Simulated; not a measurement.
Input

```
crystal:
  periodic: [false, false, false]
  atoms:
    - {symbol: B, position_ang: [-1.191213, -0.091986, -0.317637]}
    - {symbol: C, position_ang: [-0.455679, -1.486242, -0.593192]}
    - {symbol: H, position_ang: [-2.398170, -0.121588, -0.329623]}
    - {symbol: H, position_ang: [-0.753468, 0.843552, -0.993029]}
    - {symbol: H, position_ang: [0.282832, 0.793763, 1.027736]}
    - {symbol: F, position_ang: [-0.815082, 0.337805, 1.171955]}
    - {symbol: H, position_ang: [1.166736, 1.280853, -0.369245]}
    - {symbol: N, position_ang: [1.337489, 1.233537, 0.635199]}
    - {symbol: H, position_ang: [-0.682095, -1.827157, -1.609667]}
    - {symbol: H, position_ang: [0.641688, -1.449084, -0.524120]}
    - {symbol: H, position_ang: [-0.791312, -2.275539, 0.087656]}
    - {symbol: H, position_ang: [2.109741, 0.604502, 0.821447]}
    - {symbol: H, position_ang: [1.548733, 2.157687, 0.992620]}
basis:
  gaussian: {orbitals: def2-TZVPP}
hamiltonian: {xc: pbe0, dispersion: d4}
output: {orbitals: {seedname: orbitals}}
```

Launched as:

```sh
dft run in.yaml --threads 4 --pin off --events-out ev --progress --plain --max-ram 9574MiB
```

The reactant side of a reaction path; geometry: PBE0-D4/def2-TZVP.

Method: RKS PBE0-D4/def2-TZVPP.

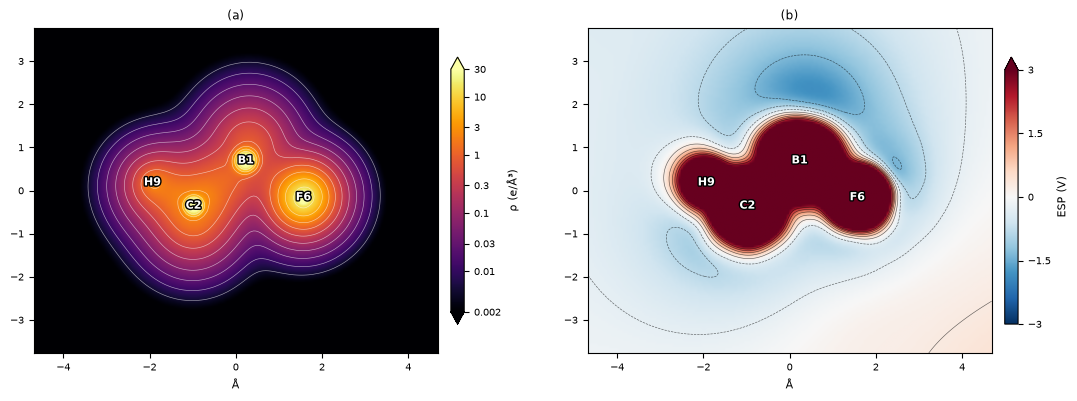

CH5B···NH4···F. (a) electron density; (b) electrostatic potential on the plane of atoms B1, C2 and H9.

Q: Describe what can be read from this map.

A:
- The plane passes through B, C, F and H nuclei.
- C–B (1.60 Å): the density is about 1.3 e/Å³ at the midpoint.
- C–H (1.10 Å): ρ is about 1.9 e/Å³ halfway.
- Outside the dense part of the complex the potential is most negative (−1.9 V) near H3, which lies off the plane.

Cost: the PBE0-D4/def2-TZVPP run behind this (13 atoms in its input) took 1.7 s of wall time on 4 threads of Arm Neoverse V2. The host was shared with other jobs. The program was a development build.
